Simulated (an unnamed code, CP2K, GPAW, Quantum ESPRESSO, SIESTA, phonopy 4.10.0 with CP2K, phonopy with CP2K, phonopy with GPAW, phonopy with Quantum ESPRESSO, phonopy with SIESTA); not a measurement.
# TiO2 (P-6m2): zone-centre modes from displaced atoms, part 3 of 3

Aim: the zone-centre modes of TiO2 (P-6m2) from the forces on displaced atoms, in more than one program.

Quantum ESPRESSO 7.5; DFT LDA, scalar-relativistic, plane waves, JTH PAW pseudopotentials (first level; the others are named where they enter).

So far, highest optical zone-centre mode (no LO-TO term) (cm⁻¹): step 5 (force constants by phonopy, Quantum ESPRESSO LDA (own cell)) 746; step 8 (force constants by phonopy, GPAW LDA (own cell)) 746; step 12 (force constants by phonopy, SIESTA LDA TZP (own cell)) 780.

### Step 16. From forces to phonons, CP2K GFN1-xTB

Level of this step: GFN1-xTB tight binding, periodic (phonopy 4.10.0 with CP2K).

Input file phonons.py:

```python
import numpy as np
import phonopy

ph = phonopy.load('phonopy_disp.yaml', produce_fc=False, is_nac=False)
f = np.load('forces.npy')
ph.forces = f - f.mean(axis=1, keepdims=True)
ph.produce_force_constants()
ph.symmetrize_force_constants()
ph.run_qpoints([[0, 0, 0]])
print('THz', np.round(ph.qpoints.frequencies[0], 3))
ph.set_irreps([0, 0, 0], degeneracy_tolerance=0.05)
ph.show_irreps()
```

Launch:

```
python phonons.py
```

The log of the run:

```text
THz [-6.21  -6.21  -0.     0.     0.     7.809  7.809 13.885 20.941]

-------------------------------
  Irreducible representations
-------------------------------
q-point: [0. 0. 0.]
Point group: -6m2
Point group at q-point: -6m2

Original rotation matrices:

     1         2         3         4         5         6
 --------  --------  --------  --------  --------  --------
  1  0  0  -1  1  0   0 -1  0   1  0  0  -1  1  0   0 -1  0
  0  1  0  -1  0  0   1 -1  0   0  1  0  -1  0  0   1 -1  0
  0  0  1   0  0 -1   0  0  1   0  0 -1   0  0  1   0  0 -1

     7         8         9        10        11        12
 --------  --------  --------  --------  --------  --------
[...]
Transformation matrix:

 1.000  0.000  0.000
 0.000  1.000  0.000
 0.000  0.000  1.000

Rotation matrices after transformation matrix:

     E        S3        C3        sgh       C3        S3
 --------  --------  --------  --------  --------  --------
[...]
C'2       sgv       C'2       sgv       C'2       sgv
 --------  --------  --------  --------  --------  --------
[...]
-1  0  0   1 -1  0   0  1  0  -1  0  0   1 -1  0   0  1  0
  0  0 -1   0  0  1   0  0 -1   0  0  1   0  0 -1   0  0  1

Character table:

  1 (  -6.210): E''
    ( 2,   0.0) ( 1,   0.0) ( 1, 180.0) ( 2, 180.0) ( 1, 180.0) ( 1,   0.0)
    ( 0,   0.0) ( 0,   0.0) ( 0,   0.0) ( 0,   0.0) ( 0,   0.0) ( 0,   0.0)

  3 (   0.000): Not found. Try adjusting tolerance value in IRREPS.
    ( 3,   0.0) ( 2, 180.0) ( 0,   0.0) ( 1,   0.0) ( 0,   0.0) ( 2, 180.0)
[...]
6 (   7.809): E'
[...]
8 (  13.885): A2''
[...]
9 (  20.941): A1'
    ( 1,   0.0) ( 1,   0.0) ( 1,   0.0) ( 1,   0.0) ( 1,   0.0) ( 1,   0.0)
    ( 1,   0.0) ( 1,   0.0) ( 1,   0.0) ( 1,   0.0) ( 1,   0.0) ( 1,   0.0)
```

Numbers from this step:

| Item | Value |
| --- | --- |
| highest optical zone-centre mode (no LO-TO term) | 698.5 cm⁻¹ |
| lowest optical zone-centre mode | -207.1 cm⁻¹ |

No LO-TO term; unit eigenvectors of the mass-weighted matrix. The modes at Γ (shares of kinetic energy by element, %) (negative means imaginary):

```
mode  frequency (cm⁻¹)  Ti %  O %
   1            -207.1     0  100
   2            -207.1     0  100
   3               0.0    60   40
   4               0.0    60   40
   5               0.0    60   40
   6             260.5    40   60
   7             260.5    40   60
   8             463.1    40   60
   9             698.5     0  100
```

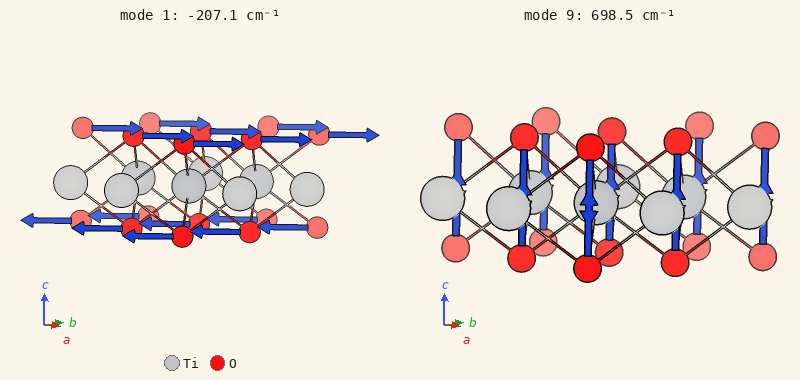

Displacement patterns of modes 1 and 9 at Γ; arrows are exaggerated. 2×2×1 cells are drawn. Some periodic images of atoms are drawn too.

The highest optical mode goes from 746 cm⁻¹ in the first level to 698 cm⁻¹ in the same cell, which was relaxed with LDA and not with GFN1-xTB.

### Step 17. The two compared: Quantum ESPRESSO LDA JTH PAW 50 (own cell) and CP2K GFN1-xTB

Modes are paired by rank here, not by symmetry.

Numbers from this step:

| Item | Value |
| --- | --- |
| root-mean-square difference | 140.5 cm⁻¹ |
| largest difference | 185.0 cm⁻¹ |

Mode numbers are those of the first run; the acoustic modes at Γ are left out. Frequencies side by side, by row:

```
q (reciprocal lattice)  mode  Quantum ESPRESSO LDA JTH PAW 50 (own cell) (cm⁻¹)  CP2K GFN1-xTB (cm⁻¹)
                 0 0 0     1                                             -306.7                -207.1
                 0 0 0     2                                             -306.7                -207.1
                 0 0 0     6                                              445.5                 260.5
                 0 0 0     7                                              445.5                 260.5
                 0 0 0     8                                              630.4                 463.1
                 0 0 0     9                                              745.6                 698.5
```

The largest difference on the solved modes is 185.0 cm⁻¹, 25 % of the first level's highest frequency, between 445 and 260 cm⁻¹ as paired by rank.

### Step 18. The ladder

Results are set side by side.

Optical modes at the zone centre, no LO-TO term. Levels:

```
                                     level  volume (Å³/atom)  highest (cm⁻¹)  median (cm⁻¹)  lowest optical (cm⁻¹)  imaginary modes
Quantum ESPRESSO LDA JTH PAW 50 (own cell)             46.13           745.6          445.5                 -306.7                2
                   GPAW LDA 650 (own cell)             46.23             746          443.9                 -301.9                2
                 SIESTA LDA TZP (own cell)              44.7             780          475.8                 -324.7                2
                             CP2K GFN1-xTB             46.13           698.5          260.5                 -207.1                2
```

The highest mode spans 698.5 to 780.0 cm⁻¹ over the rows.

### Step 19. Summary of results

| Property | Result |
| --- | --- |
| space group after relaxation | P-6m2 |
| highest and lowest optical mode, Quantum ESPRESSO LDA JTH PAW 50 (own cell) | 746 and -307 cm⁻¹ |
| highest and lowest optical mode, GPAW LDA 650 (own cell) | 746 and -302 cm⁻¹ |
| highest and lowest optical mode, SIESTA LDA TZP (own cell) | 780 and -325 cm⁻¹ |
| highest and lowest optical mode, CP2K GFN1-xTB | 698 and -207 cm⁻¹ |
| highest optical zone-centre mode (no LO-TO term) (first level) | 745.6 cm⁻¹ |

In words: With Quantum ESPRESSO LDA the optical modes of TiO2 at the zone centre run from 307i to 746 cm⁻¹, so the structure is a saddle point at this level. In the first level's cell, CP2K GFN1-xTB misses Quantum ESPRESSO LDA JTH PAW 50 by 19 % of its highest frequency (root mean square). Each in its own relaxed cell, GPAW LDA 650 misses Quantum ESPRESSO LDA JTH PAW 50 by 0.39 %, and SIESTA LDA TZP, the farthest, misses it by 3.8 % of its highest frequency (root mean square). Of the further levels GPAW LDA 650 (own cell) and SIESTA LDA TZP (own cell) stand closest, 4.1 % apart by the same measure. Imaginary modes count as negative numbers here; near zero a small change of the force constants moves a frequency far, so these shares overstate differences in soft modes and another measure could rank the levels otherwise. Where modes are paired by rank, a crossing of modes can hide larger changes than these shares show. Every level has imaginary modes at the zone centre, so this structure is a saddle point. Fitted and semiempirical models are trusted only near the systems that they were fitted to. These are harmonic frequencies at zero temperature: anharmonic shifts and linewidths and thermal expansion are left out. The sheet is repeated along c with vacuum between and no cut of the Coulomb interaction. The unnamed code's run uses PAW files made for PBE under another functional. The sheet was typed on a prototype.

Measured cost (TiO2, 3 atoms, k-mesh 9×9×1), on shared hosts:

| program | run | level | cutoff | basis | supercell | hardware | wall time |
| --- | --- | --- | --- | --- | --- | --- | --- |
| unnamed code | SCF | LDA | 420 eV | – | – | 2 threads of Arm Neoverse N1 | 3.2 s |

[Host names and launcher messages were left out of these logs when they were recorded.]

[Logs are printed without paths, hosts, clocks, repeated set-up lines and the standing remarks that a program may print on its own settings, such as how far it seeks lower states.]

[Hosts, paths, dates, database ids (printed as entryN), source tags and the programs' standing remarks are cut or masked in the printed files.]
